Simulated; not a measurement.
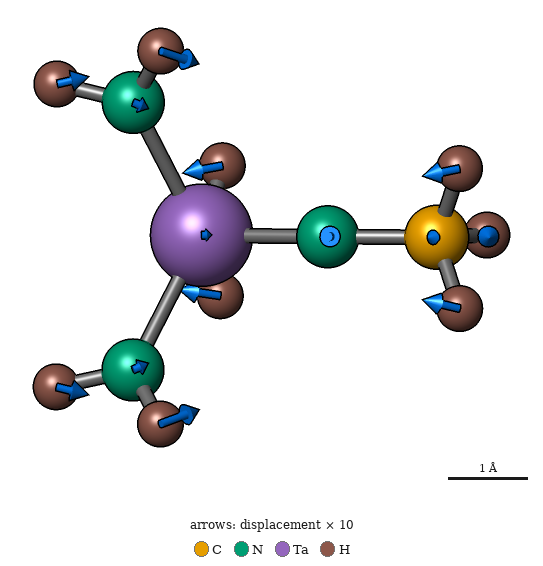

A relaxation of CH9N4Ta. The starting structure is drawn; blue arrows show the displacements, magnified 10 times. The two geometries are superimposed by the best rigid fit.

The picture is a ball-and-stick view, seen at a tilt.

The start comes from PBE-D4/def2-SVP.

Method: RKS PBE0-D4/def2-TZVP. (force threshold 0.005 eV/Å; at most 150 steps)

Question: Which element moves most?

Answer: Hydrogen: up to 0.067 Å, against 0.040 Å for nitrogen.

Question: Describe the change and its energy.

Answer: The largest move after the best rigid fit is that of an H atom, 0.067 Å. Largest moves by element: H 0.067 Å, N 0.040 Å, C 0.021 Å, Ta 0.015 Å. Some distances before and after: N–Ta 1.800 → 1.778 Å, C–H 1.116 → 1.097 Å, H–N 1.027 → 1.011 Å, N–Ta 2.006 → 1.994 Å. Among the angles between lasting bonds that change: C–N–Ta 165.5° → 168.8°. After 6 accepted moves (7 points after the start) the energy has fallen by 0.075 eV. The largest force component goes from 0.72 to 0.0022 eV/Å. The line search rejected the trial step at point 4 of the run, counted from 0.

Run time: the PBE0-D4/def2-TZVP relaxation behind this (15 atoms in its input) took 57 s of wall time on 4 threads of Arm Neoverse V2. Command: `dft run in.yaml --threads 4 --pin off --events-out ev --progress --plain --max-ram 11315MiB`. The host was shared, and the program was a development build.
